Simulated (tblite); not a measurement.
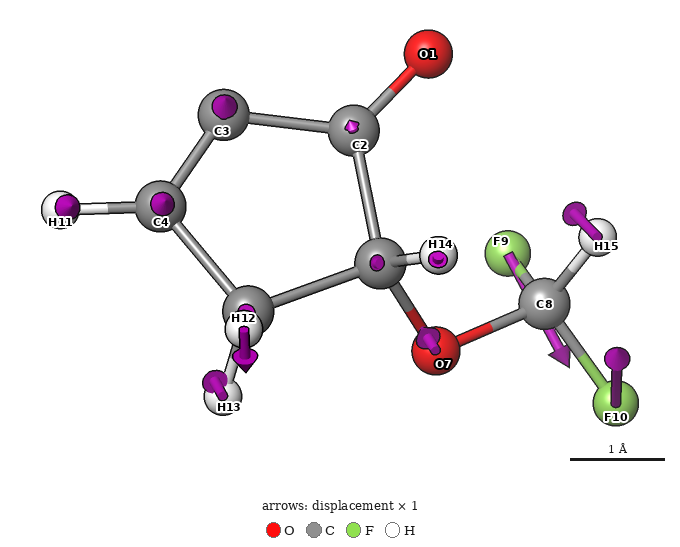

A relaxation of C6H5F2O2 (multiplicity 2). The starting structure is drawn; purple arrows show the displacements, at their true length. The two geometries are superimposed by the best rigid fit.

The picture is a ball-and-stick view, seen at a tilt.

These are results of GFN2-xTB geometry optimisation, gas phase in tblite, not measurements. 

Question: Which element moves most?

Answer: Fluorine: up to 1.41 Å, against 0.94 Å for hydrogen.

Question: Describe the change and its energy.

Answer: After 136 geometry steps the energy has fallen by 34.9 kJ/mol. The atom that moves furthest after the best rigid fit is an F atom (1.41 Å). Largest moves by element: F 1.41 Å, H 0.94 Å, O 0.50 Å, C 0.50 Å. Near-neighbour distances that change, for instance: C–O 1.420 → 1.360 Å, C–C 1.285 → 1.325 Å, C–C 1.552 → 1.584 Å, C–C 1.567 → 1.535 Å. Among the angles between lasting bonds that change: O–C–C 126.6° → 133.7°, C–C–O 118.3° → 112.2°, O–C–C 127.9° → 123.0°. Among other motions, torsion angles change about C–O by about 85°, C–O by about 25°.

The GFN2-xTB geometry optimisation behind this (15 atoms in its input) took 0.91 s on one thread of Arm Neoverse V1, with a peak memory of 0.18 GiB. The host was shared, so the time is rough.
